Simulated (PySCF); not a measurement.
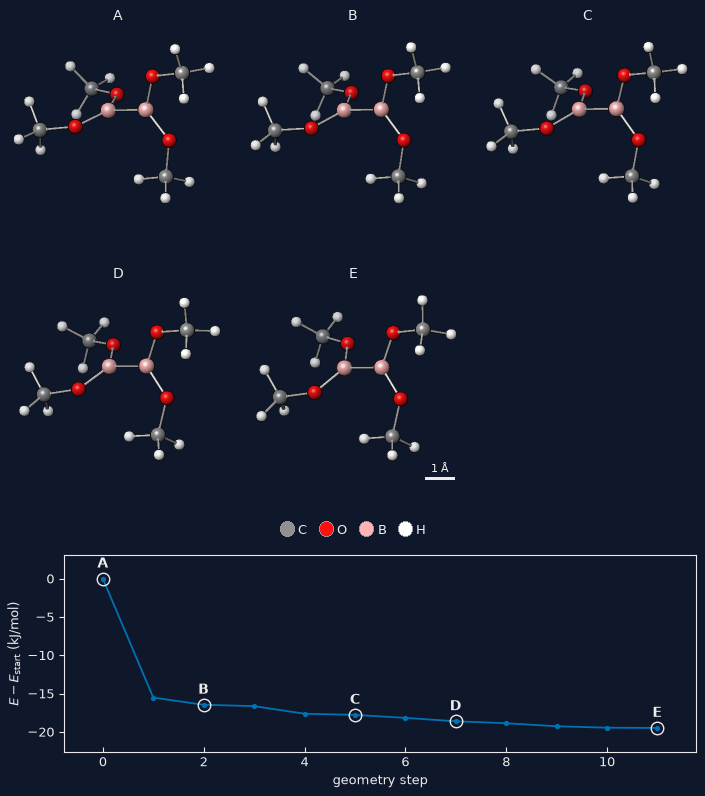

Frames of a relaxation of C₄H₁₂B₂O₄, marked on the history of the run. A ball-and-stick model, seen from a free direction.

The start comes from GFN2-xTB. Its atoms were then displaced at random by about 0.01 Å.

All numbers below come from PBE0-D3(BJ)/def2-SVP geometry optimisation, gas phase (PySCF 2.14.0, density-fitted response routines). 

What happens along the run?

The atom that moves furthest after the best rigid fit is an H atom (0.82 Å). By element the largest moves are H 0.82 Å, C 0.47 Å, O 0.38 Å, B 0.05 Å. Some distances before and after: C–O 1.444 → 1.400 Å, C–H 1.140 → 1.101 Å, C–H 1.068 → 1.100 Å, B–O 1.345 → 1.362 Å. Among the angles between lasting bonds that change: O–B–O 131.0° → 126.2°, B–O–C 127.3° → 131.0°, O–B–B 113.8° → 116.5°. Among other motions, groups turn about B–B by about 30°. Over 11 geometry steps the energy falls by 19.5 kJ/mol. Cost: 4.3 min on 1 thread of Arm Neoverse V1 (shared host). From step 0 to 2: H atoms move most (0.23 Å), energy −16.5 kJ/mol. From step 2 to 5: an H atom moves most (0.13 Å), energy −1.32 kJ/mol. From step 5 to 7: an H atom moves most (0.35 Å), energy −0.83 kJ/mol. From step 7 to 11: an H atom moves most (0.27 Å), energy −0.87 kJ/mol.
